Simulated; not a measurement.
# Cd2Sn: a trial structure relaxed, part 2 of 3

Where does Cd2Sn go from the start given, Cu2Sb type (P4/nmm, No. 129)?

DFT PBE, scalar-relativistic, plane waves, PAW. The steps go on from the part before.

### 3 Coarse relaxation

input.yaml

```yaml
crystal:
  lattice:
    - [4.465555693, 0.0, 0.0]
    - [0.0, 4.465555693, 0.0]
    - [0.0, 0.0, 6.8135520356]
  atoms:
    - { symbol: Cd, position: [0.0, 0.0, 0.0] }
    - { symbol: Cd, position: [0.5, 0.5, 0.0] }
    - { symbol: Cd, position: [0.0, 0.5, 0.27] }
    - { symbol: Cd, position: [0.5, 0.0, 0.73] }
    - { symbol: Sn, position: [0.0, 0.5, 0.7] }
    - { symbol: Sn, position: [0.5, 0.0, 0.3] }
basis:
  ecutwfc: 420
kpoints:
  mp_grid: { grid: [4, 4, 4] }
hamiltonian:
  xc: pbe
scf:
  occupations: { method: gaussian, width: 0.1 }
  lower_state_search: "off"
output:
  forces: true
  stress: true
  eigenvalues: true
relax:
  adjacent_minimum: "off"
  f_tol: 0.04
  max_steps: 70
  cell: { stress_tol: 0.4 }
```

On the command line:

```sh
dft run input.yaml --threads 1 --pin off --max-ram 2560MiB --backend cpu --events-out ev --progress --plain --runs-dir out
```

Log:

```text
Warning: RAYON_NUM_THREADS=1 ignored (pool sized by the plan → 1); use --threads N
Engine: dft, aarch64-unknown-linux-gnu
Pseudopotentials: kind: paw
Pseudopotential: Cd, paw, valence charge 20, recommended cutoff 420 eV (normal), Cd.paw
Pseudopotential: Sn, paw, valence charge 14, recommended cutoff 420 eV (normal), Sn.paw
Functional definition: PBE
  parameter kappa = 0.804
  parameter beta = 0.06672455060314922
  exchange = pbe_x(kappa = kappa, mu = beta*pi^2/3)
  correlation = pbe_c(beta = beta)
Crystal: 6 atoms, lattice volume = 135.870 Å³
Basis set: ecut = 420 eV, 2655 PW (Γ), exchange–correlation on 60×60×96 points (8 copies of the dense FFT grid, shifted against one another)
Bands: 65, of which v1, the nominal top of the filled ones, is band 54 counted from 1 (53 counted from 0)
Symmetry: 16 space group operations
Space group: P4/nmm (ITA 129), of the structure as read, at distance tolerance 5.1e-5 Å
k-points: 18 of 64
Non-local potential: Cd, projectors of the file, l = 0: 3, l = 1: 2, l = 2: 2, l = 3: 1
Non-local potential: Sn, projectors of the file, l = 0: 2, l = 1: 2, l = 2: 2, l = 3: 2
PAW form: soft (Blöchl's): semilocal exchange-correlation on the pseudo side does not see the compensation charge
PAW one-centre angular grid: Cd, 590 points (default); XC on 64 Gauss nodes
PAW one-centre angular grid: Sn, 590 points (default); XC on 64 Gauss nodes
Initial density: superposition of atomic densities (neutral atoms: chi_scale 0, normalization atom), corrected by the library's trained network
Initial wavefunctions: pseudopotential atomic-orbital guess
Functional: x = pbe(κ = 0.804, μ = 0.2195149727645171), c = pbe(β = 0.06672455060314922)
SCF iter   1: F=—  HF=-45065.115253 eV  |F-HF|=—  |Δ(HF+E_count)|=         —  Δρ=2.34e-3  dr2=3.91e-2  ethr=1.77e-3  ⟨swp⟩=7.0  Hψ=4339  notcnv=0  defer=14
preconditioner: auto → LDOS  [insulator: Δε(μ)=0.172 eV  Ē_g=15.493 eV  σ=0.100 eV  W_gap=0.56  n_scr=36 (ndim 8)  ℏωp=27.8 eV  f_vac=0.021  D(μ)=3.43/eV (n_scr^D=20)  ε∞_Penn≈4.2  β→1.0]
SCF iter   2: F=—  HF=-45065.109958 eV  |F-HF|=—  |Δ(HF+E_count)|=   5.30e-3  Δρ=2.16e-3  dr2=9.45e-3  ethr=3.62e-5  ⟨swp⟩=2.0  Hψ=2145  notcnv=0  defer=47
SCF iter   3: F=—  HF=-45065.108211 eV  |F-HF|=—  |Δ(HF+E_count)|=   1.75e-3  Δρ=8.67e-4  dr2=2.31e-3  ethr=8.75e-6  ⟨swp⟩=2.0  Hψ=1794  notcnv=0  defer=47
SCF iter   4: F=—  HF=-45065.107679 eV  |F-HF|=—  |Δ(HF+E_count)|=   5.32e-4  Δρ=2.27e-4  dr2=2.68e-4  ethr=2.14e-6  ⟨swp⟩=2.1  Hψ=1753  notcnv=0  defer=47
SCF iter   5: F=—  HF=-45065.107643 eV  |F-HF|=—  |Δ(HF+E_count)|=   3.59e-5  Δρ=1.25e-4  dr2=1.64e-5  ethr=2.48e-7  ⟨swp⟩=2.0  Hψ=1722  notcnv=0  defer=47
SCF iter   6: F=—  HF=-45065.107623 eV  |F-HF|=—  |Δ(HF+E_count)|=   2.00e-5  Δρ=1.79e-5  dr2=4.73e-7  ethr=1.52e-8  ⟨swp⟩=2.0  Hψ=2075  notcnv=0  defer=47
SCF iter   7: F=-45065.107623 eV  HF=-45065.107623 eV  |F-HF|=8.92e-9  |Δ(HF+E_count)|=   7.86e-8  Δρ=4.43e-6  dr2=2.62e-8  ethr=9.26e-11  ⟨swp⟩=10.9  Hψ=5258  notcnv=0
SCF 1 converged in 7 iterations: F = -45065.107623 eV  dr2 = 2.62e-8
relax step   1: F+E_penalty+E_count = -45065.10762272 eV  Δ(F+E_penalty+E_count) = +0.000e0 eV  max|allowed force component| = 1.102e0 eV/Å  Δτ_max = 0.0000 Å  P = +9.627 GPa  Ω = 135.870 Å³  (7 SCF iters, dr2 threshold 1.00e-7 eV, accepted)
Crystal: 6 atoms, lattice volume = 150.506 Å³
Basis set: ecut = 420 eV, 2935 PW (Γ), exchange–correlation on 60×60×96 points (8 copies of the dense FFT grid, shifted against one another)
Initial density: handed on by an earlier stage of this run
Initial wavefunctions: those handed on with the density
iter 1 solved again at ethr=1.04e-4 eV; its pass at ethr=3.10e-3 eV (dr2=1.12e-1 eV) is discarded
SCF iter   1: F=—  HF=-45065.823814 eV  |F-HF|=—  |Δ(HF+E_count)|=         —  Δρ=6.51e-3  dr2=1.13e-1  ethr=1.04e-4  ⟨swp⟩=1.4  Hψ=5997  notcnv=0
preconditioner: auto → LDOS  [insulator: Δε(μ)=0.278 eV  Ē_g=15.023 eV  σ=0.100 eV  W_gap=0.76  n_scr=36 (ndim 8)  ℏωp=26.4 eV  f_vac=0.019  D(μ)=1.99/eV (n_scr^D=6)  ε∞_Penn≈4.1  β→1.0]
SCF iter   2: F=—  HF=-45065.826097 eV  |F-HF|=—  |Δ(HF+E_count)|=   2.28e-3  Δρ=7.15e-3  dr2=1.05e-1  ethr=1.04e-4  ⟨swp⟩=2.6  Hψ=2327  notcnv=0
SCF iter   3: F=—  HF=-45065.796947 eV  |F-HF|=—  |Δ(HF+E_count)|=   2.91e-2  Δρ=7.38e-4  dr2=7.86e-4  ethr=9.75e-5  ⟨swp⟩=2.0  Hψ=2104  notcnv=0  defer=26
SCF iter   4: F=—  HF=-45065.796888 eV  |F-HF|=—  |Δ(HF+E_count)|=   5.90e-5  Δρ=2.39e-4  dr2=6.53e-5  ethr=7.27e-7  ⟨swp⟩=2.2  Hψ=1827  notcnv=0  defer=26
SCF iter   5: F=—  HF=-45065.797052 eV  |F-HF|=—  |Δ(HF+E_count)|=   1.63e-4  Δρ=9.72e-5  dr2=1.03e-5  ethr=6.05e-8  ⟨swp⟩=2.0  Hψ=1988  notcnv=0  defer=26
SCF iter   6: F=-45065.797051 eV  HF=-45065.797051 eV  |F-HF|=1.48e-7  |Δ(HF+E_count)|=   5.97e-7  Δρ=1.72e-5  dr2=3.36e-7  ethr=5.56e-10  ⟨swp⟩=7.3  Hψ=6058  notcnv=0
SCF 2 converged in 6 iterations: F = -45065.797051 eV  dr2 = 3.36e-7
relax step   2: F+E_penalty+E_count = -45065.79705118 eV  Δ(F+E_penalty+E_count) = -6.894e-1 eV  max|allowed force component| = 1.139e-1 eV/Å  Δτ_max = 0.1141 Å  P = +1.505 GPa  Ω = 150.506 Å³  energy of the carried Pulay correction = -4.736e-3 eV  (6 SCF iters, dr2 threshold 6.00e-7 eV, accepted)
Crystal: 6 atoms, lattice volume = 153.025 Å³
Basis set: ecut = 420 eV, 2985 PW (Γ), exchange–correlation on 60×60×96 points (8 copies of the dense FFT grid, shifted against one another)
iter 1 solved again at ethr=1.91e-6 eV; its pass at ethr=3.10e-3 eV (dr2=2.06e-3 eV) is discarded
SCF iter   1: F=—  HF=-45065.852751 eV  |F-HF|=—  |Δ(HF+E_count)|=         —  Δρ=1.13e-3  dr2=2.44e-3  ethr=1.91e-6  ⟨swp⟩=2.2  Hψ=6140  notcnv=0
preconditioner: auto → LDOS  [metal: Δε(μ)=0.090 eV  Ē_g=14.889 eV  σ=0.100 eV  W_gap=0.46  n_scr=36 (ndim 8)  ℏωp=26.2 eV  f_vac=0.017  D(μ)=1.59/eV (n_scr^D=2)  β→1.0]
SCF iter   2: F=—  HF=-45065.852898 eV  |F-HF|=—  |Δ(HF+E_count)|=   1.47e-4  Δρ=1.07e-3  dr2=2.33e-3  ethr=1.91e-6  ⟨swp⟩=2.1  Hψ=2039  notcnv=0
SCF iter   3: F=—  HF=-45065.852249 eV  |F-HF|=—  |Δ(HF+E_count)|=   6.49e-4  Δρ=1.99e-4  dr2=6.10e-5  ethr=1.91e-6  ⟨swp⟩=2.0  Hψ=1779  notcnv=0
SCF iter   4: F=—  HF=-45065.852390 eV  |F-HF|=—  |Δ(HF+E_count)|=   1.41e-4  Δρ=4.02e-5  dr2=2.69e-6  ethr=5.65e-8  ⟨swp⟩=2.0  Hψ=1836  notcnv=0
SCF iter   5: F=-45065.852389 eV  HF=-45065.852389 eV  |F-HF|=4.05e-8  |Δ(HF+E_count)|=   4.07e-7  Δρ=1.14e-5  dr2=1.48e-7  ethr=5.56e-10  ⟨swp⟩=8.1  Hψ=5015  notcnv=0
SCF 3 converged in 5 iterations: F = -45065.852389 eV  dr2 = 1.48e-7
relax step   3: F+E_penalty+E_count = -45065.85238930 eV  Δ(F+E_penalty+E_count) = -5.534e-2 eV  max|allowed force component| = 4.772e-2 eV/Å  Δτ_max = 0.0157 Å  P = +0.415 GPa  Ω = 153.025 Å³  energy of the carried Pulay correction = -5.503e-3 eV  (5 SCF iters, dr2 threshold 6.00e-7 eV, accepted)
Crystal: 6 atoms, lattice volume = 153.973 Å³
iter 1 solved again at ethr=4.78e-7 eV; its pass at ethr=3.10e-3 eV (dr2=5.17e-4 eV) is discarded
SCF iter   1: F=—  HF=-45065.859482 eV  |F-HF|=—  |Δ(HF+E_count)|=         —  Δρ=6.17e-4  dr2=5.19e-4  ethr=4.78e-7  ⟨swp⟩=2.5  Hψ=6087  notcnv=0
preconditioner: auto → LDOS  [insulator: Δε(μ)=0.123 eV  Ē_g=14.854 eV  σ=0.100 eV  W_gap=0.61  n_scr=38 (ndim 8)  ℏωp=26.1 eV  f_vac=0.017  D(μ)=1.47/eV (n_scr^D=2)  ε∞_Penn≈4.1  β→1.0]
SCF iter   2: F=—  HF=-45065.859641 eV  |F-HF|=—  |Δ(HF+E_count)|=   1.59e-4  Δρ=4.39e-4  dr2=2.85e-4  ethr=4.78e-7  ⟨swp⟩=2.0  Hψ=1964  notcnv=0
SCF iter   3: F=—  HF=-45065.859551 eV  |F-HF|=—  |Δ(HF+E_count)|=   9.00e-5  Δρ=1.36e-4  dr2=2.26e-5  ethr=2.64e-7  ⟨swp⟩=2.0  Hψ=1962  notcnv=0
SCF iter   4: F=—  HF=-45065.859545 eV  |F-HF|=—  |Δ(HF+E_count)|=   6.21e-6  Δρ=2.22e-5  dr2=8.25e-7  ethr=2.09e-8  ⟨swp⟩=2.0  Hψ=1889  notcnv=0
SCF iter   5: F=-45065.859545 eV  HF=-45065.859545 eV  |F-HF|=2.49e-8  |Δ(HF+E_count)|=   1.78e-7  Δρ=4.83e-6  dr2=2.29e-8  ethr=5.56e-10  ⟨swp⟩=6.7  Hψ=4788  notcnv=0
SCF 4 converged in 5 iterations: F = -45065.859545 eV  dr2 = 2.29e-8
relax step   4: F+E_penalty+E_count = -45065.85954489 eV  Δ(F+E_penalty+E_count) = -7.156e-3 eV  max|allowed force component| = 2.655e-2 eV/Å  Δτ_max = 0.0137 Å  P = +0.033 GPa  Ω = 153.973 Å³  energy of the carried Pulay correction = -5.788e-3 eV  (5 SCF iters, dr2 threshold 6.00e-7 eV, accepted)
Basis set: ecut = 420 eV, 2985 PW (Γ), exchange–correlation on 64×64×100 points (8 copies of the dense FFT grid, shifted against one another)
Initial wavefunctions: pseudopotential atomic-orbital guess (no wavefunctions were taken with the density)
iter 1 solved again at ethr=3.99e-8 eV; its pass at ethr=3.10e-3 eV (dr2=4.31e-5 eV) is discarded
SCF iter   1: F=—  HF=-45065.864437 eV  |F-HF|=—  |Δ(HF+E_count)|=         —  Δρ=2.09e-4  dr2=1.05e-5  ethr=3.99e-8  ⟨swp⟩=3.9  Hψ=7399  notcnv=0
preconditioner: auto → LDOS  [insulator: Δε(μ)=0.123 eV  Ē_g=14.850 eV  σ=0.100 eV  W_gap=0.61  n_scr=38 (ndim 8)  ℏωp=26.1 eV  f_vac=0.017  D(μ)=1.47/eV (n_scr^D=2)  ε∞_Penn≈4.1  β→1.0]
SCF iter   2: F=—  HF=-45065.864473 eV  |F-HF|=—  |Δ(HF+E_count)|=   3.52e-5  Δρ=7.26e-5  dr2=4.73e-6  ethr=9.70e-9  ⟨swp⟩=2.0  Hψ=2144  notcnv=0
SCF iter   3: F=—  HF=-45065.864507 eV  |F-HF|=—  |Δ(HF+E_count)|=   3.47e-5  Δρ=3.62e-5  dr2=1.50e-6  ethr=4.38e-9  ⟨swp⟩=2.0  Hψ=2144  notcnv=0
SCF iter   4: F=—  HF=-45065.864507 eV  |F-HF|=—  |Δ(HF+E_count)|=   4.80e-7  Δρ=9.31e-6  dr2=9.69e-8  ethr=1.39e-9  ⟨swp⟩=2.0  Hψ=1557  notcnv=0
SCF iter   5: F=-45065.864507 eV  HF=-45065.864507 eV  |F-HF|=2.55e-9  |Δ(HF+E_count)|=   3.59e-8  Δρ=1.68e-6  dr2=3.38e-9  ethr=3.56e-12  ⟨swp⟩=5.3  Hψ=5017  notcnv=0
SCF 5 converged in 5 iterations: F = -45065.864507 eV  dr2 = 3.38e-9
relax step   5: F+E_penalty+E_count = -45065.86450672 eV  Δ(F+E_penalty+E_count) = -4.962e-3 eV  max|allowed force component| = 2.650e-2 eV/Å  Δτ_max = 0.0000 Å  P = +0.032 GPa  Ω = 153.973 Å³  stress off target by 9.95e-2 GPa  SCF on the basis re-selected at this cell (its energy is not comparable with the rows above)  (5 SCF iters)
basis re-selected at this cell: Δ(F+E_penalty+E_count) = -4.962e-3 eV, ΔP = -0.001 GPa vs the last step (what re-selecting the basis moved, of the pressure what is left beyond the Pulay correction that the steps carried, after the strain that the cell walked since its last selection, with what the two solves' SCF thresholds leave and, on support functions, any second-order correction that the steps lacked; it is no measure of the basis error at this ecutwfc). The dense FFT grid was sized anew with the basis: this SCF ran on 32×32×50 points, the steps before it on 30×30×48, so part of this shift can come from that change (see relax.cell in the input reference). This SCF's stress stands 9.95e-2 GPa from its target on what of the cell is left free (relax.cell.stress_tol is 4.00e-1 GPa) and its largest allowed force component is 2.65e-2 eV/Å (relax.f_tol is 4.00e-2 eV/Å): within both
SCF converged after 5 iterations
Free energy (F): -45065.864507 eV
Harris-Foulkes:  -45065.864507 eV  (|F-HF|=2.55e-9)
Internal energy: -45065.857157 eV  (E = F + TS)
E sigma→0 (E₀):  -45065.860832 eV
Entropy (-TS):   -0.007350 eV (-1.225 meV/atom)
Fermi energy:    11.822756 eV
--- Per-component energies (eV) ---
  E_band       = -1940.726865
  E_kinetic    = 2389.719500
  E_local      = -15617.915341  (includes V_loc(G=0)·N_el)
  E_nonlocal   = 63.102383
  E_hartree    = 7582.038058
  E_xc         = -1472.907970
  E_vxc        = -1079.441626  (∫ρ·V_xc dr)
  E_paw        = -24598.553678  (= ΣΔE_a)
  E_vpaw       = -2860.275582  (= ΣTr[D̂ρ^β])
  E_aug_tail   = 0.000053  (compensation charges beyond the density's cutoff)
  E_ewald      = -13411.340161
  E_smearing   = -0.007350  (= −TS)
  E_closure    = -0.000000  (closes the sum)
  Σ components = -45065.864507   (vs F -45065.864507, Δ=0.00e0)
--- Forces (eV/Å), atoms counted from 1 ---
  atom   1  Cd     0.00000000     0.00000000    -0.00000000
  atom   2  Cd    -0.00000000    -0.00000000     0.00000000
  atom   3  Cd     0.00000000     0.00000000     0.00613694
  atom   4  Cd    -0.00000000     0.00000000    -0.00613694
  atom   5  Sn    -0.00000000     0.00000000     0.02649912
  atom   6  Sn     0.00000000    -0.00000000    -0.02649912
  max |Σ_I F_I| component: 3.47e-18 eV/Å
--- Stress (GPa, compression-positive) ---
       -0.001766       0.000000       0.000000
        0.000000      -0.001766      -0.000000
        0.000000      -0.000000       0.099457
  P = ⅓ Tr σ = 0.0320 GPa (0.320 kbar)
--- Band table (eV; the first three rows and the last of 18) ---
  k-point 0: bands = ["-91.2789", "-91.2778", "-91.1765", "-91.1764", "-52.3352", "-52.3352", "-52.3337", "-52.3312", "-52.3237", "-52.3237", "-52.2322", "-52.2315", "-52.2234", "-52.2234", "-52.2233", "-52.2233", "-9.7974", "-9.7949", "-9.7910", "-9.7901", "-9.7838", "-9.7782", "-9.7758", "-9.7758", "-9.7662", "-9.7662", "2.1155", "2.2082", "2.2903", "2.3769", "2.3769", "2.4283", "2.6416", "2.6946", "2.6946", "2.7930", "2.8711", "2.9628", "3.0034", "3.0356", "3.1834", "3.1867", "3.1867", "3.2548", "3.2548", "3.2689", "3.3973", "4.6834", "6.2241", "9.4661", "10.1151", "10.1151", "11.4233", "12.5344", "12.5344", "12.5647", "13.3654", "14.5118", "14.5118", "14.8409", "15.3998", "15.8759", "16.7721", "17.3859", "17.3859"]
  k-point 1: bands = ["-91.2789", "-91.2778", "-91.1765", "-91.1764", "-52.3352", "-52.3352", "-52.3337", "-52.3312", "-52.3237", "-52.3237", "-52.2322", "-52.2315", "-52.2234", "-52.2234", "-52.2233", "-52.2233", "-9.7973", "-9.7947", "-9.7910", "-9.7903", "-9.7838", "-9.7781", "-9.7759", "-9.7759", "-9.7661", "-9.7661", "2.1463", "2.2909", "2.2930", "2.3791", "2.3791", "2.4683", "2.6488", "2.7079", "2.7079", "2.8147", "2.8617", "2.9529", "3.0128", "3.0283", "3.1817", "3.1867", "3.1867", "3.2322", "3.2322", "3.2727", "3.3973", "3.9735", "7.1780", "9.4615", "10.3455", "10.3455", "11.2223", "11.9246", "11.9246", "12.5931", "12.6985", "14.0060", "15.0147", "15.1118", "15.1118", "17.5603", "17.6679", "17.6679", "18.2941"]
  k-point 2: bands = ["-91.2789", "-91.2778", "-91.1765", "-91.1764", "-52.3352", "-52.3352", "-52.3336", "-52.3312", "-52.3237", "-52.3237", "-52.2322", "-52.2315", "-52.2234", "-52.2234", "-52.2233", "-52.2233", "-9.7972", "-9.7944", "-9.7911", "-9.7905", "-9.7837", "-9.7780", "-9.7759", "-9.7759", "-9.7661", "-9.7661", "2.2069", "2.2605", "2.2914", "2.3814", "2.3814", "2.6565", "2.6971", "2.7223", "2.7223", "2.8517", "2.9048", "2.9454", "3.0197", "3.0264", "3.1803", "3.1971", "3.1971", "3.1981", "3.1981", "3.2763", "3.3098", "3.3973", "8.1323", "9.4159", "10.8797", "10.8797", "11.1334", "11.1334", "11.1468", "11.3602", "12.6239", "14.5962", "14.7604", "15.6427", "15.6427", "17.9825", "18.0054", "18.0054", "18.5866"]
  k-point 17: bands = ["-91.2784", "-91.2784", "-91.1765", "-91.1765", "-52.3364", "-52.3364", "-52.3326", "-52.3326", "-52.3227", "-52.3227", "-52.2317", "-52.2317", "-52.2236", "-52.2236", "-52.2231", "-52.2231", "-9.7984", "-9.7984", "-9.7818", "-9.7818", "-9.7786", "-9.7786", "-9.7766", "-9.7766", "-9.7668", "-9.7668", "2.1429", "2.1429", "2.4698", "2.4698", "2.6579", "2.6579", "2.7669", "2.7669", "2.7822", "2.7822", "2.8766", "2.8766", "2.9004", "2.9004", "3.1236", "3.1236", "3.2229", "3.2229", "3.2492", "3.2492", "5.5038", "5.5038", "7.8194", "7.8194", "7.9989", "7.9989", "8.3850", "8.3850", "12.9008", "12.9008", "13.3550", "13.3550", "13.6596", "13.6596", "15.4939", "15.4939", "20.5477", "20.5477", "21.4161"]
--- Relaxed structure (4 steps of the walk, 4 accepted, 1 SCFs on fresh bases) ---
  F+E_penalty+E_count = -45065.86450672 eV   max|allowed force component| = 2.650e-2 eV/Å   (the final SCF, on the basis selected at the relaxed cell)
  cell:  # Å, volume = 153.9726 Å³
    - [4.55929510116745, -3.764063847170144e-34, -9.619274276101479e-34]
    - [-3.764063847170144e-34, 4.55929510116745, 2.004886785263542e-33]
    - [-1.3400834189387227e-33, 3.0590594712083345e-33, 7.407096099443633]
  atoms:
    - { symbol: Cd, position: [-1.1057309645727099e-34, -8.184880045021456e-36, -2.7581557399466628e-19] }
    - { symbol: Cd, position: [0.49999999999999994, 0.49999999999999994, -2.7581557399466628e-19] }
    - { symbol: Cd, position: [-3.2217260252684806e-34, 0.49999999999999994, 0.28743201798908197] }
    - { symbol: Cd, position: [0.49999999999999994, 1.2031633273727953e-35, 0.712567982010918] }
    - { symbol: Sn, position: [3.611455476468816e-34, 0.49999999999999994, 0.6847204373309368] }
    - { symbol: Sn, position: [0.49999999999999994, -5.320873991531959e-36, 0.3152795626690631] }
```

It took 58 s on 1 thread of Arm Neoverse V1, shared host; peak memory 0.45 GiB.

The steps of the relaxation:

```
step  E - E(step 1) (eV/cell)  largest force component (eV/Å)  pressure (GPa)  volume (Å³)
   1                   0.0000                          1.1017            9.63       135.87
   2                  -0.6894                          0.1139            1.50       150.51
   3                  -0.7448                          0.0477            0.41       153.03
   4                  -0.7519                          0.0266            0.03       153.97
   5                  -0.7569                          0.0265            0.03       153.97
```

Step 1 is the start. Step 5 repeats the geometry before it on a plane-wave basis chosen anew for that cell, so its energy need not be comparable with the rows above.

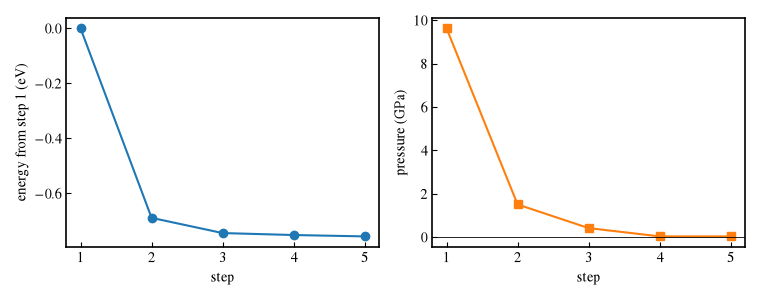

Energy and pressure along the relaxation.

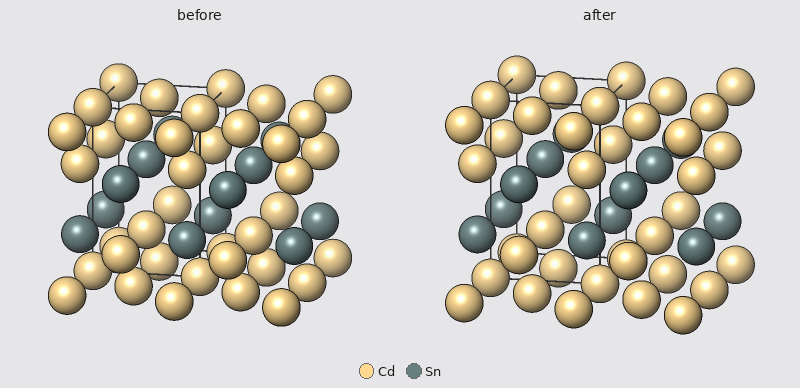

Before and after, at one scale.

|  | before | after | change |
| --- | --- | --- | --- |
| a (Å) | 4.466 | 4.559 | +2.1 % |
| b (Å) | 4.466 | 4.559 | +2.1 % |
| c (Å) | 6.814 | 7.407 | +8.7 % |
| volume (Å³/atom) | 22.65 | 25.66 | +13.3 % |
| shortest distance (Å) | 2.893 | 2.943 | +1.7 % |
| space group (0.01 Å) | P4/nmm | P4/nmm | same |

Forces and stress were held to the start's 16 operations: a distortion of lower symmetry was not tested.

(Continued in part 3 of 3.)
